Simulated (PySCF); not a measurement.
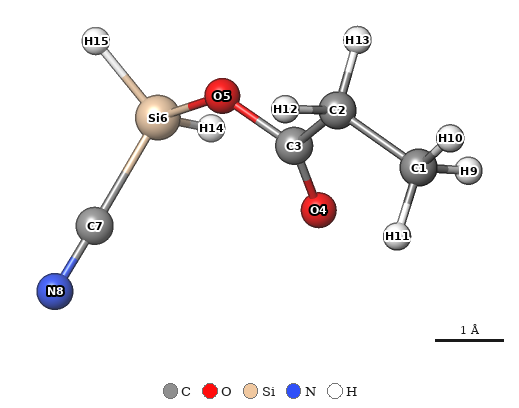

Fig. 1: The structure as given in the input (ball-and-stick view, seen at a tilt; atoms are numbered from 1 in the order of the input). Bond lengths as drawn: C–C 1.51 to 1.52 Å, C–H 1.09 Å, C–N 1.14 Å, C–O 1.20 to 1.34 Å, C–Si 1.87 Å, H–Si 1.45 to 1.46 Å and O–Si 1.65 Å.

Spin–spin coupling calculation, with input and output: C4H7NO2Si

- system: C4H7NO2Si
- method: PBE0/3-21G indirect spin-spin coupling, non-relativistic, gas phase (PySCF 2.14.0)

The geometry comes from this level: GFN2-xTB. Figures and captions count atoms from 1; the log counts them from 0 in places.

The input:
```
{"job": {"kind": "j", "xc": "PBE0", "basis": "3-21G"}, "charge": 0, "multiplicity": 1}
C     -2.532540    -0.171150    -0.457273
C     -1.489957     0.023839     0.634210
C     -0.094366    -0.247716     0.140437
O      0.210217    -0.595564    -0.964971
O      0.822077    -0.062248     1.098900
Si     2.452494    -0.240668     0.882952
C      3.057483     1.107035    -0.264452
N      3.433079     1.941740    -0.952196
H     -2.468242    -1.176854    -0.864052
H     -3.530934    -0.014918    -0.057425
H     -2.362773     0.530623    -1.269396
H     -1.511150     1.045883     1.020948
H     -1.675904    -0.643008     1.480265
H      2.790079    -1.525554     0.288502
H      2.896023     0.036548     2.240018
```

The first line tells a small driver script what to run in PySCF; the rest is the geometry in Å.

Launched with:
```bash
OMP_NUM_THREADS=1 python <driver script> task.json out
```

Output:
```
coarse grid: 13544 points
cycle   1  E = -647.0747477534  dE =  9.089e-01  |g| = 9.431e-01  |ddm| = 3.928e+00
cycle   2  E = -646.6631784848  dE =  4.116e-01  |g| = 1.735e+00  |ddm| = 2.311e+00
cycle   3  E = -647.2405144467  dE = -5.773e-01  |g| = 3.221e-01  |ddm| = 1.638e+00
cycle   4  E = -647.2597789491  dE = -1.926e-02  |g| = 7.082e-02  |ddm| = 3.035e-01
cycle   5  E = -647.2606004237  dE = -8.215e-04  |g| = 2.561e-02  |ddm| = 6.962e-02
cycle   6  E = -647.2607299123  dE = -1.295e-04  |g| = 1.058e-02  |ddm| = 2.840e-02
cycle   7  E = -647.2607513945  dE = -2.148e-05  |g| = 3.037e-03  |ddm| = 8.268e-03
cycle   8  E = -647.2607532629  dE = -1.868e-06  |g| = 5.557e-04  |ddm| = 3.036e-03
final grid: 127776 points
cycle   9  E = -647.3068898337  dE = -1.890e-05  |g| = 8.036e-03  |ddm| = 1.701e-02
cycle  10  E = -647.3068757883  dE =  1.405e-05  |g| = 1.192e-02  |ddm| = 1.815e-02
cycle  11  E = -647.3069025572  dE = -2.677e-05  |g| = 2.047e-03  |ddm| = 1.135e-02
cycle  12  E = -647.3069033560  dE = -7.988e-07  |g| = 3.661e-04  |ddm| = 1.905e-03
cycle  13  E = -647.3069033801  dE = -2.412e-08  |g| = 9.417e-05  |ddm| = 3.826e-04
cycle  14  E = -647.3069033814  dE = -1.366e-09  |g| = 5.064e-05  |ddm| = 9.882e-05
cycle  15  E = -647.3069033819  dE = -4.061e-10  |g| = 2.426e-05  |ddm| = 4.466e-05
```

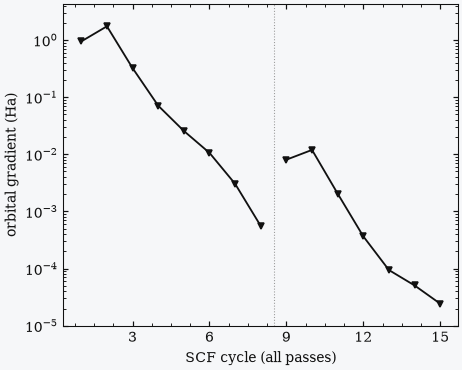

Fig. 2: Convergence of the self-consistent field: orbital gradient against the SCF cycle. The dotted line marks the change from a coarse to the final integration grid. The first 8 cycles use a coarse grid, the final grid takes over at cycle 9, and the field converges after 15 cycles in all.

```
converged SCF energy = -647.3069033819

Indirect spin-spin couplings (Hz)
  i      j    bonds     total        FC       PSO       DSO        SD
  0 C    1 C    1     30.750    30.552    -0.002     0.200         -
  0 C    2 C    2     -1.149    -1.121    -0.086     0.058         -
  0 C    3 O    3     -0.317    -0.443     0.136    -0.011         -
  0 C    4 O    3     -1.913    -1.948     0.005     0.031         -
  0 C    5 Si   4     -0.482    -0.473    -0.039     0.044    -0.014
  0 C    8 H    1    100.874    99.007     1.098     0.769         -
  0 C    9 H    1     99.018    97.112     1.187     0.719         -
  0 C   10 H    1    101.045    99.182     1.099     0.764         -
  0 C   11 H    2     -3.771    -3.777     0.172    -0.167         -
  0 C   12 H    2     -3.801    -3.806     0.173    -0.169         -
  1 C    2 C    1     46.245    47.035    -1.135     0.345         -
  1 C    3 O    2     -0.627    -1.655     1.007     0.021         -
  1 C    4 O    2    -14.219   -14.533     0.342    -0.027         -
  1 C    5 Si   3     -2.164    -1.970    -0.130     0.055    -0.119
  1 C    8 H    2     -4.689    -4.754     0.164    -0.099         -
  1 C    9 H    2     -2.654    -2.720     0.197    -0.132         -
  1 C   10 H    2     -4.605    -4.659     0.154    -0.100         -
  1 C   11 H    1    105.348   103.271     1.040     1.037         -
  1 C   12 H    1    104.739   102.645     1.057     1.037         -
  1 C   14 H    4     -0.352    -0.204     0.057    -0.205         -
  2 C    3 O    1     22.526    11.996    10.704    -0.174         -
  2 C    4 O    1     23.049    19.217     4.058    -0.227         -
  2 C    5 Si   2      2.264     2.244     0.026     0.020    -0.026
  2 C    6 C    3      0.043     0.047    -0.029     0.025         -
  2 C    8 H    3      1.864     1.872    -0.193     0.185         -
  2 C    9 H    3      8.531     8.689     0.127    -0.285         -
  2 C   10 H    3      1.377     1.378    -0.165     0.163         -
  2 C   11 H    2     -5.926    -6.131    -0.047     0.252         -
  2 C   12 H    2     -5.893    -6.098    -0.046     0.251         -
  2 C   13 H    3      0.085     0.296    -0.172    -0.040         -
  2 C   14 H    3      3.627     4.038     0.021    -0.432         -
  3 O    5 Si   3      1.135     0.554     0.349     0.004     0.228
  3 O    6 C    4     -0.161    -0.164     0.030    -0.027         -
  3 O   11 H    3     -1.084    -1.468     0.161     0.224         -
  3 O   12 H    3     -1.161    -1.542     0.160     0.220         -
  3 O   13 H    4     -0.240    -0.259     0.121    -0.102         -
  3 O   14 H    4      0.273    -0.009     0.039     0.243         -
  4 O    5 Si   1    -19.338   -15.836    -4.089     0.076     0.511
  4 O    6 C    2     -1.406    -1.458     0.067    -0.014         -
  4 O    7 N    3     -0.085     0.057    -0.117    -0.012    -0.013
  4 O    8 H    4      0.392     0.287    -0.008     0.114         -
  4 O    9 H    4     -0.944    -1.005    -0.077     0.139         -
  4 O   10 H    4      0.375     0.277    -0.012     0.110         -
  4 O   11 H    3      0.539     0.560     0.086    -0.107         -
  4 O   12 H    3      0.609     0.630     0.080    -0.101         -
  4 O   13 H    2     -1.330    -1.486     0.029     0.127         -
  4 O   14 H    2    -13.855   -13.801    -0.034    -0.020         -
  5 Si   6 C    1    -45.753   -46.136     1.084    -0.134    -0.567
  5 Si   7 N    2     -2.797    -3.658     0.479    -0.030     0.412
  5 Si   9 H    5     -0.353    -0.418    -0.100     0.183    -0.019
  5 Si  11 H    4      0.267     0.287    -0.146     0.172    -0.045
  5 Si  12 H    4      0.225     0.232    -0.134     0.175    -0.048
  5 Si  13 H    1   -151.220  -151.921     1.443    -0.405    -0.337
  5 Si  14 H    1   -151.204  -151.892     1.368    -0.392    -0.289
  6 C    7 N    1     -8.728    -6.319     1.541    -0.025    -3.924
  6 C   11 H    5      0.188     0.203    -0.013    -0.002         -
  6 C   13 H    2      6.038     6.147    -0.073    -0.036         -
  6 C   14 H    2      4.342     4.477    -0.060    -0.074         -
  7 N   13 H    3     -0.829    -0.902    -0.077     0.131     0.019
  7 N   14 H    3     -0.925    -1.005    -0.070     0.134     0.017
  8 H    9 H    2    -14.040   -12.646     1.075    -2.469         -
  8 H   10 H    2    -14.349   -13.137     0.998    -2.210         -
  8 H   11 H    3      8.701    10.292     1.090    -2.682         -
  8 H   12 H    3      2.252     2.539     0.137    -0.424         -
  8 H   13 H    6     -0.159     0.008     0.092    -0.259         -
  8 H   14 H    6     -0.596    -0.002     0.233    -0.827         -
  9 H   10 H    2    -14.007   -12.605     1.081    -2.483         -
  9 H   11 H    3      2.012     2.314     0.172    -0.474         -
  9 H   12 H    3      2.777     3.001     0.113    -0.336         -
  9 H   13 H    6     -0.509    -0.024     0.294    -0.780         -
  9 H   14 H    6     -0.466     0.023     0.254    -0.742         -
 10 H   11 H    3      3.035     3.239     0.069    -0.272         -
 10 H   12 H    3      8.654    10.247     1.091    -2.684         -
 10 H   13 H    6     -0.419     0.004     0.218    -0.641         -
 10 H   14 H    6     -0.598    -0.002     0.236    -0.832         -
 11 H   12 H    2    -17.453   -16.821     1.039    -1.671         -
 11 H   13 H    5     -0.749     0.109     0.340    -1.198         -
 11 H   14 H    5     -0.325     0.047     0.091    -0.463         -
 12 H   13 H    5     -0.252     0.188     0.140    -0.580         -
 12 H   14 H    5     -0.314     0.040     0.087    -0.442         -
 13 H   14 H    2      7.649     9.986     0.139    -2.476         -
```

Summary:

- outcome: converged
- total energy: −647.306903 hartree
- HOMO: −8.17 eV
- LUMO: −0.55 eV
- dipole moment: 3.93 D
- hardware: 1 CPU thread, shared host
- wall time: 15 s
- peak memory: 0.59 GiB

Notes:

Settings chosen away from the usual ones: PBE0/3-21G.

Hardware: one thread of Arm Neoverse V1. The machine was shared with other jobs.
